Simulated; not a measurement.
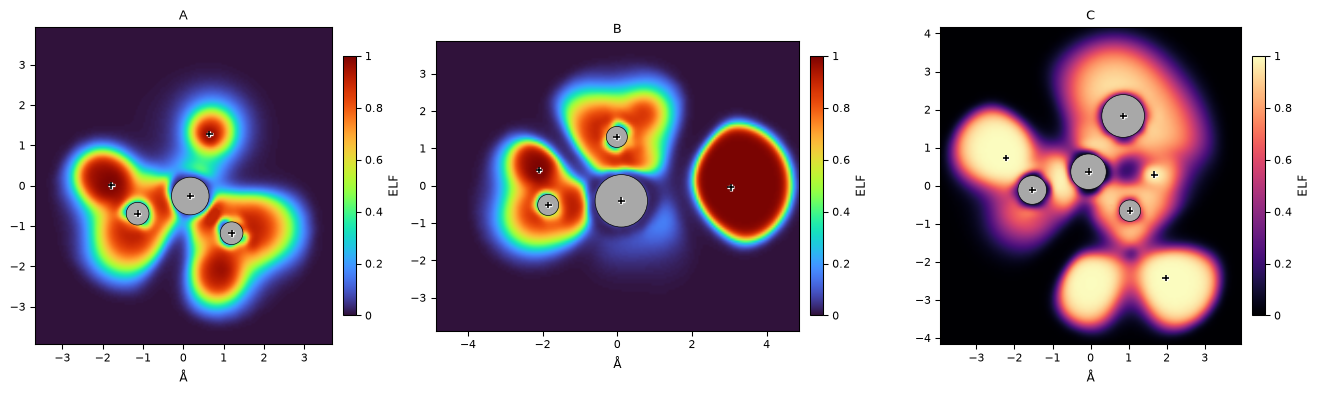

The ELF of 3 systems, each on a plane through atoms (crosses mark nuclei in the plane; grey discs cover the cores).

The calculation used RKS PBE0-D4/def2-TZVPP.

System 1: AlFH₄O₃···H₂, the plane of atoms O3, Al1 and O6. The product side of a reaction path; geometry: PBE0-D4/def2-TZVP; a saddle point, not a minimum.

```yaml
atoms:
  - { symbol: Al, position_ang: [0.0592, 0.0365, 0.2143] }
  - { symbol: H, position_ang: [-0.6823, -2.3228, -1.3957] }
  - { symbol: O, position_ang: [-0.1503, 0.9640, -1.2136] }
  - { symbol: O, position_ang: [-1.3294, -0.6371, 0.9283] }
  - { symbol: H, position_ang: [1.5375, 1.6084, 1.4155] }
  - { symbol: O, position_ang: [0.6089, 1.6657, 1.1600] }
  - { symbol: H, position_ang: [-0.0089, -2.3070, -1.7204] }
  - { symbol: F, position_ang: [1.5148, -0.7440, 0.4669] }
  - { symbol: H, position_ang: [-0.8057, 0.7559, -1.8749] }
  - { symbol: H, position_ang: [-1.2737, -1.3530, 1.5574] }
  - { symbol: H, position_ang: [0.5301, 2.3335, 0.4622] }
```

System 2: C₂H₇BOS, the plane of atoms B1, C6 and H11. A transition-state structure; geometry: PBE0-D4/def2-TZVP.

```xyz
12

B    -0.4121    0.0383    0.9276
O    -0.1452    1.0432   -0.1619
C     0.7920    0.8089   -1.2154
S    -0.2072    0.9950    2.3615
H     0.0863    1.6920    0.7732
C    -0.7360   -1.4273    0.5232
H     0.7896    1.6796   -1.8683
H     0.4723   -0.0704   -1.7740
H     1.7915    0.6467   -0.8052
H    -1.5244   -1.4689   -0.2357
H    -1.0508   -2.0180    1.3828
H     0.1439   -1.9189    0.0921
```

System 3: BH₄O₃···H₃Si, the plane of atoms B1, O4 and H11. A transition-state structure; geometry: PBE0-D4/def2-TZVP.

```csv
atom,x (Å),y (Å),z (Å)
B,-0.2516,-0.7839,0.1055
Si,0.4614,1.4987,0.1000
O,-1.6048,-0.8158,0.3726
O,0.6241,-1.4025,0.9706
H,0.1588,0.0479,-1.2112
O,-0.0344,-1.0626,-1.4191
H,0.0141,2.6078,-0.8000
H,-0.1586,1.7674,1.4290
H,1.9388,1.6520,0.2724
H,-1.7877,-0.9450,1.3059
H,1.5430,-1.3665,0.7009
H,-0.9030,-1.1977,-1.8264
```

Q: Which map belongs to which system?

A: Panel A is system 3, BH₄O₃···H₃Si: the plane holds B, O and H. B–O (1.38 Å): the ELF peaks at about 0.90 between the atoms; a polar covalent bond. Panel B is system 1, AlFH₄O₃···H₂: the plane holds Al, H and O. Al1···H2 (2.95 Å): the ELF climbs to about 1 towards the hydrogen. Panel C is system 2, C₂H₇BOS: the plane holds B, O, S, H and C. B–O (1.51 Å): the ELF peaks at about 0.90 between the atoms: a polar covalent bond.

Time and hardware: 3 timed runs behind this (PBE0-D4/def2-TZVPP; inputs of 11 to 12 atoms) took 1.3 to 2 s of wall time each, on 8 threads of Arm Neoverse V1 or Arm Neoverse V2. Launch command: `dft run in.yaml --threads 8 --pin off --events-out ev --progress --plain --max-ram 19148MiB`. The hosts were shared with other jobs. The program was a development build.
